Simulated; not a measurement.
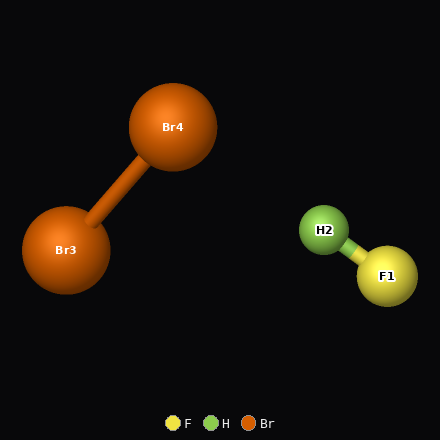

The system is the pair FH···Br₂; the picture shows the reference structure. 
- The turn is about an axis along (−0.93, 0.36, 0.01) in the frame of the relaxed pair, normal to the line between the partners.
- First axis: distance Br4···H2. Second axis: turn of F1, H2 about its own atom H2.
- The grid has 15 × 15 points. At 10 points there is no value (left out of the scan, as a rule where atoms come close).
- Points are written as (first, second).
- Energies: kcal/mol, counted from the lowest grid point.
- Energies and slopes of some neighbouring points disagree (a jump in structure or state, or too coarse a mesh).
- All numbers below come from RKS SPW92 (LDA)/def2-TZVPD.

Its coordinates:

```yaml
atoms:
  - { symbol: F, position_ang: [-0.1110, -0.2462, -1.9012] }
  - { symbol: H, position_ang: [0.0471, 0.1490, -1.0523] }
  - { symbol: Br, position_ang: [-0.3233, -0.8976, 1.9988] }
  - { symbol: Br, position_ang: [0.3872, 0.9949, 0.9548] }
```

Range: distance Br4···H2 from 1.852 to 4.452 Å; turn of F1, H2 about its own atom H2 from −180 to 156°.

Question: What will the energy surface look like?

Answer: The lowest grid point is at (2.153 Å, −12°). Some other grid points that lie below all their computed neighbours, which need not make them true minima: (4.196 Å, −180°) (4.3 kcal/mol higher). The highest grid point, (2.153 Å, 156°), lies 355 kcal/mol above the lowest. At the highest point the unbonded atoms F1···Br4 come to 1.32 Å, against 3.09 Å at the lowest; the sum of their van der Waals radii is about 3.3 Å.

| second ↓, first → | 1.852 | 1.916 | 2.022 | 2.153 | 2.302 | 2.467 | 2.646 | 2.837 | 3.039 | 3.252 | 3.475 | 3.707 | 3.947 | 4.196 | 4.452 |
| --- | --- | --- | --- | --- | --- | --- | --- | --- | --- | --- | --- | --- | --- | --- | --- |
| 156 | – | – | – | 355 | 234 | 158 | 100 | 55 | 29 | 14 | 8 | 5 | 4 | 4 | 5 |
| 132 | 309 | 260 | 201 | 149 | 107 | 70 | 42 | 23 | 13 | 7 | 5 | 4 | 4 | 5 | 5 |
| 108 | 128 | 110 | 84 | 59 | 38 | 22 | 13 | 8 | 5 | 4 | 4 | 4 | 4 | 5 | 5 |
| 84 | 48 | 39 | 28 | 18 | 11 | 6 | 4 | 3 | 3 | 4 | 4 | 4 | 5 | 5 | 5 |
| 60 | 17 | 13 | 8 | 5 | 3 | 2 | 2 | 3 | 3 | 4 | 4 | 4 | 5 | 5 | 5 |
| 36 | 7 | 5 | 2 | 1 | 1 | 1 | 2 | 2 | 3 | 4 | 4 | 4 | 5 | 5 | 5 |
| 12 | 4 | 2 | 1 | 0 | 0 | 1 | 1 | 2 | 3 | 4 | 4 | 4 | 5 | 5 | 5 |
| −12 | 4 | 2 | 1 | 0 | 0 | 1 | 1 | 2 | 3 | 4 | 4 | 4 | 5 | 5 | 5 |
| −36 | 6 | 4 | 2 | 1 | 1 | 1 | 2 | 2 | 3 | 4 | 4 | 4 | 5 | 5 | 5 |
| −60 | 12 | 9 | 6 | 4 | 2 | 2 | 2 | 3 | 3 | 4 | 4 | 4 | 5 | 5 | 5 |
| −84 | 28 | 23 | 16 | 11 | 7 | 4 | 3 | 3 | 3 | 4 | 4 | 4 | 4 | 5 | 5 |
| −108 | 80 | 68 | 51 | 36 | 23 | 14 | 9 | 6 | 4 | 4 | 4 | 4 | 4 | 5 | 5 |
| −132 | 252 | 215 | 167 | 122 | 84 | 53 | 32 | 18 | 10 | 6 | 5 | 4 | 4 | 4 | 5 |
| −156 | – | – | – | 314 | 227 | 148 | 88 | 48 | 25 | 13 | 7 | 5 | 4 | 4 | 5 |
| −180 | – | – | – | – | 327 | 212 | 129 | 70 | 36 | 17 | 9 | 5 | 4 | 4 | 5 |

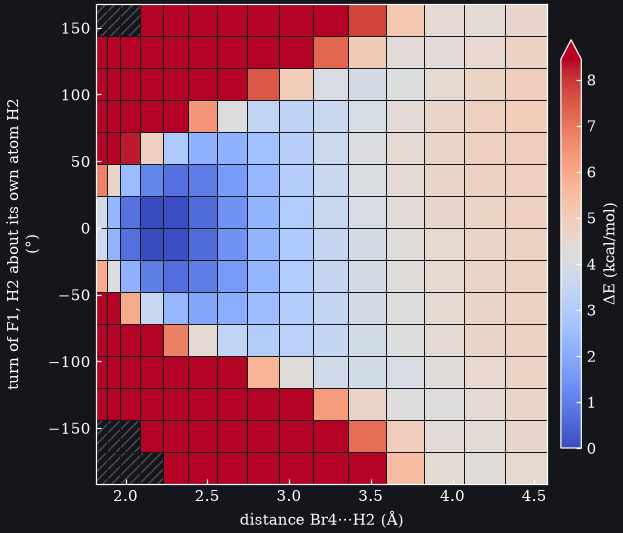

The picture shows one coloured cell a grid point, one colour for all values above the top of the scale, hatched blanks where no value was computed.

Time for the 215 points that were run: 24 min on 1 thread of Arm Neoverse N1, on a shared host.
